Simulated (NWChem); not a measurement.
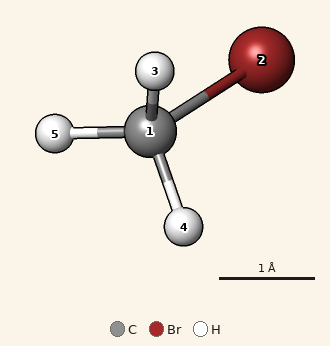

The structure (ball-and-stick view, seen at a tilt; atoms are numbered from 1 in the order of the input).

# CH₃Br (charge +1): single-point calculation

The run: single-point calculation of CH₃Br, charge +1, multiplicity 2. Method and program: HF/cc-pVTZ, UHF (NWChem 7.3.0).

The run did not end well. The geometry is that of the parent species in another charge or spin state. The geometry comes from this level: PBE0-D4/def2-TZVP.

## Input file
```
start run
title "CH3Br"
memory 2200 mb
charge 1

geometry units angstrom noautosym nocenter noautoz
C     -0.106300     0.123600     0.088400
Br     1.001100    -1.164400    -0.833200
H      0.516500     0.973700     0.351300
H     -0.506300    -0.354100     0.978000
H     -0.905000     0.421200    -0.584500
end

basis spherical bse
* library cc-pVTZ
end

scf
doublet
uhf
thresh 1e-08
maxiter 80
print medium
end

task scf energy
```

Launched with:
```bash
nwchem run.nw > run.out
```

## Output
```
Northwest Computational Chemistry Package (NWChem) 7.3.0
             --------------------------------------------------------

           Job information
           ---------------

    nwchem branch   = 7.3.0
    use scalapack   = T
    input           = run.nw
    prefix          = run.
    data base       = ./run.db
    status          = startup
    nproc           =        1

           Memory information
           ------------------

    heap     =     72089598 doubles =      550.0 Mbytes
    stack    =     72089595 doubles =      550.0 Mbytes
    global   =    144179200 doubles =     1100.0 Mbytes (distinct from heap & stack)
    total    =    288358393 doubles =     2200.0 Mbytes
    verify   = yes
    hardfail = no

           Directory information
           ---------------------

  0 permanent = .
  0 scratch   = .

                                NWChem Input Module
                                -------------------

                                       CH3Br
                                       -----

 Scaling coordinates for geometry "geometry" by  1.889725989
 (inverse scale =  0.529177249)

                             Geometry "geometry" -> ""
                             -------------------------

 Output coordinates in angstroms (scale by  1.889725989 to convert to a.u.)

  No.       Tag          Charge          X              Y              Z
 ---- ---------------- ---------- -------------- -------------- --------------
    1 C                    6.0000    -0.10630000     0.12360000     0.08840000
    2 Br                  35.0000     1.00110000    -1.16440000    -0.83320000
    3 H                    1.0000     0.51650000     0.97370000     0.35130000
    4 H                    1.0000    -0.50630000    -0.35410000     0.97800000
    5 H                    1.0000    -0.90500000     0.42120000    -0.58450000

      Atomic Mass
      -----------

      C                 12.000000
      Br                79.916500
      H                  1.007825

 Effective nuclear repulsion energy (a.u.)      89.4597496936

            Nuclear Dipole moment (a.u.)
            ----------------------------
        X                 Y               Z
 ---------------- ---------------- ----------------
    63.3169700008   -73.6456453365   -52.6984106983

            XYZ format geometry
            -------------------
     5
 geometry
 C                    -0.10630000     0.12360000     0.08840000
 Br                    1.00110000    -1.16440000    -0.83320000
 H                     0.51650000     0.97370000     0.35130000
 H                    -0.50630000    -0.35410000     0.97800000
 H                    -0.90500000     0.42120000    -0.58450000

 ==============================================================================
                                internuclear distances
 ------------------------------------------------------------------------------
       center one      |      center two      | atomic units |  angstroms
 ------------------------------------------------------------------------------
    2 Br               |   1 C                |     3.65193  |     1.93252
    3 H                |   1 C                |     2.05248  |     1.08612
    4 H                |   1 C                |     2.05241  |     1.08609
    5 H                |   1 C                |     2.05214  |     1.08595
 ------------------------------------------------------------------------------
                         number of included internuclear distances:          4
 ==============================================================================

 ==============================================================================
                                 internuclear angles
 ------------------------------------------------------------------------------
        center 1       |       center 2       |       center 3       |  degrees
 ------------------------------------------------------------------------------
    2 Br               |   1 C                |   3 H                |   107.97
    2 Br               |   1 C                |   4 H                |   107.97
    2 Br               |   1 C                |   5 H                |   107.98
    3 H                |   1 C                |   4 H                |   110.93
    3 H                |   1 C                |   5 H                |   110.93
    4 H                |   1 C                |   5 H                |   110.93
 ------------------------------------------------------------------------------
                            number of included internuclear angles:          6
 ==============================================================================

 Summary of "ao basis" -> "" (spherical)
 ------------------------------------------------------------------------------
       Tag                 Description            Shells   Functions and Types
 ---------------- ------------------------------  ------  ---------------------
 *                          cc-pVTZ                   on all atoms

                      Basis "ao basis" -> "ao basis" (spherical)
                      -----
  [basis functions not shown]

 Summary of "ao basis" -> "ao basis" (spherical)
 ------------------------------------------------------------------------------
       Tag                 Description            Shells   Functions and Types
 ---------------- ------------------------------  ------  ---------------------
 C                          cc-pVTZ                 10       30   4s3p2d1f
 Br                         cc-pVTZ                 15       43   6s5p3d1f
 H                          cc-pVTZ                  6       14   3s2p1d

                                 NWChem SCF Module
                                 -----------------

                                       CH3Br

  ao basis        = "ao basis"
  functions       =   115
  atoms           =     5
  alpha electrons =    22
  beta  electrons =    21
  charge          =   1.00
  wavefunction    = UHF
  input vectors   = atomic
  output vectors  = ./run.movecs
  use symmetry    = F
  symmetry adapt  = F

 Summary of "ao basis" -> "ao basis" (spherical)
 ------------------------------------------------------------------------------
       Tag                 Description            Shells   Functions and Types
 ---------------- ------------------------------  ------  ---------------------
 C                          cc-pVTZ                 10       30   4s3p2d1f
 Br                         cc-pVTZ                 15       43   6s5p3d1f
 H                          cc-pVTZ                  6       14   3s2p1d

 Forming initial guess at       0.2s

      Superposition of Atomic Density Guess
      -------------------------------------

 Sum of atomic energies:       -2611.61588914

 Renormalizing density from      44.00 to     43

      Non-variational initial energy
      ------------------------------

 Total energy =   -2575.577822
 1-e energy   =   -3725.249909
 2-e energy   =    1060.212338
 HOMO         =      -0.758609
 LUMO         =      -0.361598

 Starting SCF solution at      11.7s

 ----------------------------------------------
         Quadratically convergent UHF

 Convergence threshold     :          1.000E-08
 Maximum no. of iterations :           80
 Integral*density screening:          1.000E-10
 ----------------------------------------------

              iter       energy          gnorm     gmax       time
             ----- ------------------- --------- --------- --------
                 1    -2611.1914216079  2.77D+00  4.50D-01     27.0
  Setting level-shift to   2.07 to force positive preconditioner
                 2    -2611.6292140770  6.53D-01  2.02D-01     42.4
                 3    -2611.6859441773  5.46D-01  8.36D-02     57.6
                 4    -2611.7317694280  2.28D-01  7.61D-02    159.3
                 5    -2611.7393809236  1.93D-02  4.76D-03    202.7
                 6    -2611.7394936473  2.49D-04  7.13D-05    288.9
                 7    -2611.7394936816  5.65D-08  2.42D-08    451.7
  ga_iter_lsolve: convergence stagnant ... aborting solve

 Disabled NR: increased maxiter to  90

                 8    -2611.7394936816  9.88D-08  2.66D-08    554.9
```

## Outcome

| quantity | value |
| --- | --- |
| outcome | stopped at the time limit |
| basis functions | 115 |
| hardware | 1 thread of Intel Xeon @ 2.50GHz (Skylake/Cascade Lake), 16 GiB of memory available, shared host |
| wall time | 9.7 min |
| peak memory | 0.11 GiB |

## Diagnosis

The run was cut off by its time limit, so the output is incomplete.
